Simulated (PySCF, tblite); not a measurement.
# BrF₃H₂O, a complex of two parts: infrared bands, interaction energy, NMR shifts, core binding energies, electronic excitations and K edges, part 3 of 4

tblite 0.8.0 and PySCF 2.14.0. Atoms count from 0, parts from 1. Earlier steps stand in the parts before.

### Step 8. K-edge absorption: BHandHLYP/def2-SVPD+aug-pcX-1+pcseg-1

What the job is given:

```
{"job": {"kind": "xas", "xc": "BHandHLYP", "basis": {"default": "aug-pcX-1", "H": "pcseg-1", "Br": "def2-SVPD"}}, "charge": 0, "multiplicity": 1, "parts": [{"atoms": "0-3", "charge": 0, "multiplicity": 1}, {"atoms": "4-6", "charge": 0, "multiplicity": 1}]}
F      1.439441    -0.184368    -0.828983
Br     0.014041     0.529097     0.216361
F     -0.412127    -1.213598     0.208740
F     -1.555439     0.582084     1.239145
O      1.543206     2.397343    -0.458434
H      1.456197     2.420881    -1.416814
H      2.406084     2.020893    -0.254262
```

Level: core-valence-separated TDA BHandHLYP/aug-pcX-1 H:pcseg-1 Br:def2-SVPD, K edges, non-relativistic, gas phase.

Log:

```text
coarse grid: 33360 points
cycle   1  E = -2949.1821400728  dE = -7.973e-01  |g| = 1.095e+00  |ddm| = 2.576e+00
cycle   2  E = -2948.9997865734  dE =  1.824e-01  |g| = 1.597e+00  |ddm| = 1.868e+00
cycle   3  E = -2949.4030934787  dE = -4.033e-01  |g| = 1.093e-01  |ddm| = 1.022e+00
cycle   4  E = -2949.4045127494  dE = -1.419e-03  |g| = 6.584e-02  |ddm| = 1.088e-01
cycle   5  E = -2949.4052070125  dE = -6.943e-04  |g| = 9.640e-03  |ddm| = 4.105e-02
cycle   6  E = -2949.4052269470  dE = -1.993e-05  |g| = 4.251e-03  |ddm| = 9.945e-03
cycle   7  E = -2949.4052299526  dE = -3.006e-06  |g| = 2.442e-03  |ddm| = 4.627e-03
final grid: 69840 points
cycle   8  E = -2949.4052609005  dE =  9.747e-07  |g| = 3.867e-03  |ddm| = 3.930e-03
cycle   9  E = -2949.4052567718  dE =  4.129e-06  |g| = 6.493e-03  |ddm| = 5.733e-03
cycle  10  E = -2949.4052632440  dE = -6.472e-06  |g| = 1.341e-04  |ddm| = 3.594e-03
cycle  11  E = -2949.4052632491  dE = -5.060e-09  |g| = 7.273e-05  |ddm| = 1.677e-04
cycle  12  E = -2949.4052632514  dE = -2.286e-09  |g| = 2.218e-05  |ddm| = 1.510e-04
cycle  13  E = -2949.4052632515  dE = -1.128e-10  |g| = 6.799e-06  |ddm| = 2.399e-05
converged SCF energy = -2949.4052632515

O K edge
   eV          f      from atoms
  531.351   0.00716   O4
  532.480   0.01345   O4
  532.980   0.00785   O4
  533.942   0.04396   O4
  536.036   0.01191   O4
  536.454   0.00823   O4
  537.017   0.00212   O4
  537.750   0.00108   O4

F K edge
   eV          f      from atoms
  679.291   0.04903   F2
  679.546   0.03637   F0
  680.106   0.03759   F3
  681.863   0.00592   F3
  682.627   0.00455   F0
  684.939   0.00244   F2
  685.529   0.00191   F0
  686.253   0.00146   F3
  687.072   0.00247   F3
  687.192   0.00611   F0
  687.392   0.00225   F0
  687.586   0.00410   F3
  687.753   0.00249   F0
  687.953   0.00081   F2
  688.157   0.00299   F3
  688.633   0.00273   F2

== part 1 alone, relaxed ==
coarse grid: 23232 points
cycle   1  E = -2872.7430819910  dE = -9.810e-01  |g| = 1.043e+00  |ddm| = 2.167e+00
cycle   2  E = -2872.3382540350  dE =  4.048e-01  |g| = 1.909e+00  |ddm| = 2.018e+00
cycle   3  E = -2872.9683965994  dE = -6.301e-01  |g| = 5.755e-02  |ddm| = 1.161e+00
cycle   4  E = -2872.9691254782  dE = -7.289e-04  |g| = 2.535e-02  |ddm| = 8.598e-02
cycle   5  E = -2872.9692156868  dE = -9.021e-05  |g| = 5.422e-03  |ddm| = 2.107e-02
cycle   6  E = -2872.9692217670  dE = -6.080e-06  |g| = 4.840e-03  |ddm| = 6.978e-03
cycle   7  E = -2872.9692263777  dE = -4.611e-06  |g| = 1.420e-03  |ddm| = 3.974e-03
final grid: 47888 points
cycle   8  E = -2872.9692222792  dE =  1.854e-07  |g| = 2.611e-03  |ddm| = 2.904e-03
cycle   9  E = -2872.9692186206  dE =  3.659e-06  |g| = 5.407e-03  |ddm| = 4.941e-03
cycle  10  E = -2872.9692235155  dE = -4.895e-06  |g| = 1.220e-04  |ddm| = 3.320e-03
cycle  11  E = -2872.9692235265  dE = -1.096e-08  |g| = 1.174e-04  |ddm| = 2.411e-04
cycle  12  E = -2872.9692235306  dE = -4.142e-09  |g| = 3.869e-05  |ddm| = 1.293e-04
cycle  13  E = -2872.9692235311  dE = -4.570e-10  |g| = 3.919e-06  |ddm| = 5.731e-05
converged SCF energy = -2872.9692235311

F K edge
   eV          f      from atoms
  678.187   0.04065   F2
  678.245   0.04016   F3
  678.270   0.03863   F0
  680.859   0.00968   F0
  680.903   0.00964   F3
  681.011   0.00946   F2
  687.324   0.00161   F0
  687.340   0.00160   F3
  687.380   0.00158   F2
  688.709   0.00846   F0
  688.724   0.00857   F3
  688.763   0.00857   F2
  688.957   0.00598   F0
  688.975   0.00601   F3
  689.020   0.00604   F2
  689.043   0.00196   F0

== part 2 alone, relaxed ==
coarse grid: 2328 points
cycle   1  E = -76.3137952432  dE = -6.778e-02  |g| = 5.601e-01  |ddm| = 1.226e+00
cycle   2  E = -76.2985792089  dE =  1.522e-02  |g| = 6.535e-01  |ddm| = 7.443e-01
cycle   3  E = -76.3695028363  dE = -7.092e-02  |g| = 2.357e-02  |ddm| = 3.992e-01
cycle   4  E = -76.3695964217  dE = -9.359e-05  |g| = 3.420e-03  |ddm| = 1.235e-02
cycle   5  E = -76.3695989401  dE = -2.518e-06  |g| = 3.939e-04  |ddm| = 1.919e-03
final grid: 21952 points
cycle   6  E = -76.3770313713  dE = -1.873e-05  |g| = 1.253e-03  |ddm| = 8.144e-03
cycle   7  E = -76.3770314866  dE = -1.153e-07  |g| = 8.139e-04  |ddm| = 8.477e-04
cycle   8  E = -76.3770315772  dE = -9.059e-08  |g| = 3.219e-04  |ddm| = 6.465e-04
cycle   9  E = -76.3770315955  dE = -1.828e-08  |g| = 1.845e-05  |ddm| = 1.639e-04
cycle  10  E = -76.3770315957  dE = -2.178e-10  |g| = 2.110e-06  |ddm| = 3.281e-05
converged SCF energy = -76.3770315957

O K edge
   eV          f      from atoms
  531.925   0.01982   O0
  533.289   0.04115   O0
  535.138   0.01336   O0
  535.365   0.00547   O0
  536.783   0.00450   O0
  539.732   0.00630   O0
  542.908   0.00210   O0
  543.375   0.00000   O0
```

Wall time 13 s (1 thread of Arm Neoverse V1, shared host); peak memory 0.78 GiB.

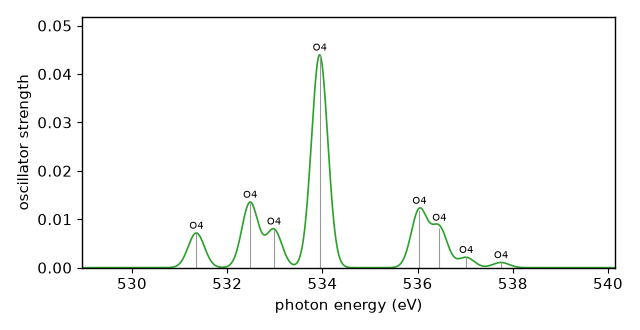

The O K edge. Lines are broadened to a width of 0.40 eV (Gaussian).

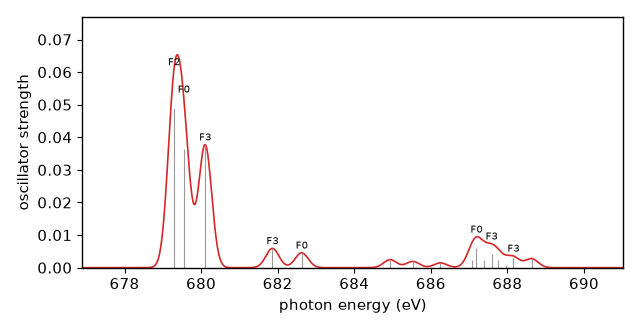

The F K edge. Lines are broadened to a width of 0.40 eV (Gaussian).

### Step 9. Interaction energy: PBE-D3(BJ)/def2-TZVP

What the job is given:

```
{"job": {"kind": "inter", "xc": "PBE", "basis": "def2-TZVP", "disp": "d3bj"}, "charge": 0, "multiplicity": 1, "parts": [{"atoms": "0-3", "charge": 0, "multiplicity": 1}, {"atoms": "4-6", "charge": 0, "multiplicity": 1}]}
F      1.439441    -0.184368    -0.828983
Br     0.014041     0.529097     0.216361
F     -0.412127    -1.213598     0.208740
F     -1.555439     0.582084     1.239145
O      1.543206     2.397343    -0.458434
H      1.456197     2.420881    -1.416814
H      2.406084     2.020893    -0.254262
```

With the program's defaults for keys left out, this is: PBE-D3(BJ)/def2-TZVP interaction energy, counterpoise and uncorrected, gas phase.

Log:

```text
part 1, own basis, geometry of the cluster
coarse grid: 23232 points
cycle   1  E = -2872.7263030445  dE = -4.592e-01  |g| = 1.291e+00  |ddm| = 2.011e+00
cycle   2  E = -2869.9414120213  dE =  2.785e+00  |g| = 3.898e+00  |ddm| = 2.918e+00
cycle   3  E = -2872.6307890045  dE = -2.689e+00  |g| = 1.427e+00  |ddm| = 2.415e+00
cycle   4  E = -2873.0036923947  dE = -3.729e-01  |g| = 2.410e-01  |ddm| = 9.134e-01
cycle   5  E = -2873.0017400845  dE =  1.952e-03  |g| = 2.483e-01  |ddm| = 2.147e-01
cycle   6  E = -2873.0106863356  dE = -8.946e-03  |g| = 9.240e-02  |ddm| = 1.652e-01
cycle   7  E = -2873.0123482661  dE = -1.662e-03  |g| = 1.715e-02  |ddm| = 5.555e-02
cycle   8  E = -2873.0123932837  dE = -4.502e-05  |g| = 7.354e-03  |ddm| = 1.703e-02
cycle   9  E = -2873.0124047002  dE = -1.142e-05  |g| = 1.163e-03  |ddm| = 5.333e-03
cycle  10  E = -2873.0124049844  dE = -2.842e-07  |g| = 2.929e-04  |ddm| = 1.060e-03
final grid: 47888 points
cycle  11  E = -2873.0125585049  dE = -2.945e-07  |g| = 9.885e-04  |ddm| = 1.353e-03
cycle  12  E = -2873.0125559649  dE =  2.540e-06  |g| = 3.840e-03  |ddm| = 2.789e-03
cycle  13  E = -2873.0125586742  dE = -2.709e-06  |g| = 2.790e-04  |ddm| = 2.234e-03
cycle  14  E = -2873.0125586869  dE = -1.267e-08  |g| = 7.322e-05  |ddm| = 1.891e-04
cycle  15  E = -2873.0125586877  dE = -8.149e-10  |g| = 2.925e-05  |ddm| = 5.168e-05
converged SCF energy = -2873.0125586877

part 2, own basis, geometry of the cluster
coarse grid: 2328 points
cycle   1  E = -76.2695326043  dE =  6.028e-02  |g| = 7.858e-01  |ddm| = 9.640e-01
cycle   2  E = -75.9295957313  dE =  3.399e-01  |g| = 1.545e+00  |ddm| = 1.319e+00
cycle   3  E = -76.3781287909  dE = -4.485e-01  |g| = 4.618e-02  |ddm| = 9.871e-01
cycle   4  E = -76.3785594085  dE = -4.306e-04  |g| = 9.831e-03  |ddm| = 3.213e-02
cycle   5  E = -76.3785747704  dE = -1.536e-05  |g| = 1.309e-03  |ddm| = 4.035e-03
cycle   6  E = -76.3785751003  dE = -3.299e-07  |g| = 4.000e-05  |ddm| = 8.102e-04
final grid: 21952 points
cycle   7  E = -76.3764799330  dE = -2.554e-05  |g| = 2.364e-03  |ddm| = 7.611e-03
cycle   8  E = -76.3764793710  dE =  5.620e-07  |g| = 2.816e-03  |ddm| = 2.340e-03
cycle   9  E = -76.3764805036  dE = -1.133e-06  |g| = 8.873e-04  |ddm| = 1.705e-03
cycle  10  E = -76.3764806389  dE = -1.352e-07  |g| = 3.547e-05  |ddm| = 4.111e-04
cycle  11  E = -76.3764806391  dE = -2.360e-10  |g| = 2.579e-06  |ddm| = 1.918e-05
converged SCF energy = -76.3764806391

part 1, own basis, relaxed alone
coarse grid: 23232 points
cycle   1  E = -2872.6541550899  dE = -5.940e-01  |g| = 1.357e+00  |ddm| = 1.994e+00
cycle   2  E = -2870.1673592877  dE =  2.487e+00  |g| = 3.906e+00  |ddm| = 2.835e+00
cycle   3  E = -2872.9917559738  dE = -2.824e+00  |g| = 2.094e-01  |ddm| = 2.051e+00
cycle   4  E = -2872.9888772515  dE =  2.879e-03  |g| = 2.140e-01  |ddm| = 1.889e-01
cycle   5  E = -2872.9907176792  dE = -1.840e-03  |g| = 1.836e-01  |ddm| = 2.188e-01
cycle   6  E = -2872.9972100590  dE = -6.492e-03  |g| = 1.537e-02  |ddm| = 1.101e-01
cycle   7  E = -2872.9972149934  dE = -4.934e-06  |g| = 1.428e-02  |ddm| = 1.393e-02
cycle   8  E = -2872.9972549724  dE = -3.998e-05  |g| = 2.025e-03  |ddm| = 9.702e-03
cycle   9  E = -2872.9972556468  dE = -6.743e-07  |g| = 4.921e-04  |ddm| = 1.388e-03
final grid: 47888 points
cycle  10  E = -2872.9973355086  dE = -3.605e-07  |g| = 1.683e-03  |ddm| = 1.639e-03
cycle  11  E = -2872.9973301102  dE =  5.398e-06  |g| = 5.648e-03  |ddm| = 4.107e-03
cycle  12  E = -2872.9973358478  dE = -5.738e-06  |g| = 1.014e-03  |ddm| = 3.271e-03
cycle  13  E = -2872.9973360508  dE = -2.029e-07  |g| = 1.090e-04  |ddm| = 6.689e-04
cycle  14  E = -2872.9973360530  dE = -2.272e-09  |g| = 1.824e-05  |ddm| = 9.353e-05
cycle  15  E = -2872.9973360531  dE = -3.820e-11  |g| = 3.364e-06  |ddm| = 1.371e-05
converged SCF energy = -2872.9973360531

part 2, own basis, relaxed alone
coarse grid: 2328 points
cycle   1  E = -76.2693654666  dE =  6.413e-02  |g| = 7.863e-01  |ddm| = 9.661e-01
cycle   2  E = -75.9336499463  dE =  3.357e-01  |g| = 1.540e+00  |ddm| = 1.310e+00
cycle   3  E = -76.3778799972  dE = -4.442e-01  |g| = 4.564e-02  |ddm| = 9.770e-01
cycle   4  E = -76.3783000062  dE = -4.200e-04  |g| = 9.740e-03  |ddm| = 3.171e-02
cycle   5  E = -76.3783150912  dE = -1.509e-05  |g| = 1.296e-03  |ddm| = 3.999e-03
cycle   6  E = -76.3783154135  dE = -3.223e-07  |g| = 3.910e-05  |ddm| = 8.004e-04
final grid: 21952 points
cycle   7  E = -76.3764071017  dE = -2.560e-05  |g| = 2.739e-03  |ddm| = 8.239e-03
cycle   8  E = -76.3764056774  dE =  1.424e-06  |g| = 3.868e-03  |ddm| = 3.031e-03
cycle   9  E = -76.3764079993  dE = -2.322e-06  |g| = 7.526e-04  |ddm| = 2.131e-03
cycle  10  E = -76.3764080966  dE = -9.730e-08  |g| = 3.446e-05  |ddm| = 3.473e-04
cycle  11  E = -76.3764080968  dE = -2.220e-10  |g| = 2.615e-06  |ddm| = 1.874e-05
converged SCF energy = -76.3764080968

cluster
final grid: 69840 points
cycle   1  E = -2949.3907187965  dE = -8.491e-03  |g| = 2.340e-01  |ddm| = 6.719e-01
cycle   2  E = -2949.3327967495  dE =  5.792e-02  |g| = 6.202e-01  |ddm| = 5.655e-01
cycle   3  E = -2949.4022203578  dE = -6.942e-02  |g| = 9.275e-02  |ddm| = 3.364e-01
cycle   4  E = -2949.4036310910  dE = -1.411e-03  |g| = 4.432e-02  |ddm| = 7.070e-02
cycle   5  E = -2949.4039797327  dE = -3.486e-04  |g| = 1.587e-02  |ddm| = 3.545e-02
cycle   6  E = -2949.4040220505  dE = -4.232e-05  |g| = 5.882e-03  |ddm| = 1.209e-02
cycle   7  E = -2949.4040260964  dE = -4.046e-06  |g| = 3.252e-03  |ddm| = 4.771e-03
cycle   8  E = -2949.4040277028  dE = -1.606e-06  |g| = 1.229e-03  |ddm| = 2.381e-03
cycle   9  E = -2949.4040279533  dE = -2.505e-07  |g| = 2.132e-04  |ddm| = 7.058e-04
cycle  10  E = -2949.4040279618  dE = -8.499e-09  |g| = 1.706e-05  |ddm| = 1.475e-04
cycle  11  E = -2949.4040279618  dE = -3.865e-11  |g| = 3.972e-06  |ddm| = 1.125e-05
converged SCF energy = -2949.4040279618

part 1 in the basis of the cluster
final grid: 69840 points
cycle   1  E = -2873.0133833911  dE = -8.276e-04  |g| = 4.396e-03  |ddm| = 1.665e-01
cycle   2  E = -2873.0133607789  dE =  2.261e-05  |g| = 1.225e-02  |ddm| = 8.984e-03
cycle   3  E = -2873.0133855673  dE = -2.479e-05  |g| = 2.710e-03  |ddm| = 7.689e-03
cycle   4  E = -2873.0133866771  dE = -1.110e-06  |g| = 1.246e-03  |ddm| = 2.123e-03
cycle   5  E = -2873.0133869351  dE = -2.581e-07  |g| = 3.380e-04  |ddm| = 8.792e-04
cycle   6  E = -2873.0133869448  dE = -9.706e-09  |g| = 2.154e-04  |ddm| = 2.605e-04
cycle   7  E = -2873.0133869526  dE = -7.762e-09  |g| = 4.629e-05  |ddm| = 1.362e-04
cycle   8  E = -2873.0133869530  dE = -3.802e-10  |g| = 3.649e-06  |ddm| = 2.719e-05
converged SCF energy = -2873.0133869530

part 2 in the basis of the cluster
final grid: 69840 points
cycle   1  E = -76.3778840762  dE = -1.405e-03  |g| = 1.095e-02  |ddm| = 1.895e-01
cycle   2  E = -76.3778272125  dE =  5.686e-05  |g| = 2.182e-02  |ddm| = 1.675e-02
cycle   3  E = -76.3779074316  dE = -8.022e-05  |g| = 6.770e-04  |ddm| = 1.014e-02
cycle   4  E = -76.3779075158  dE = -8.418e-08  |g| = 1.484e-04  |ddm| = 4.325e-04
cycle   5  E = -76.3779075195  dE = -3.744e-09  |g| = 2.373e-05  |ddm| = 7.885e-05
cycle   6  E = -76.3779075196  dE = -1.052e-10  |g| = 3.068e-06  |ddm| = 1.436e-05
converged SCF energy = -76.3779075196

Interaction energy (kcal/mol)
  counterpoise       -8.978
  uncorrected       -10.395
  dispersion part    -0.987
  deformation        -9.682
  binding           -18.659

Decomposition of the uncorrected value (kcal/mol)
  electrostatic     -22.468
  Pauli              26.740
  orbital           -13.680
  dispersion         -0.987

Charge of each part in the cluster: -0.092 0.092
```

Run time: 27 s. Hardware: 1 thread of Arm Neoverse V1, shared host; peak memory 0.55 GiB.

Counterpoise interaction energy: -8.98 kcal/mol.

(Part 3 of 4 ends here.)
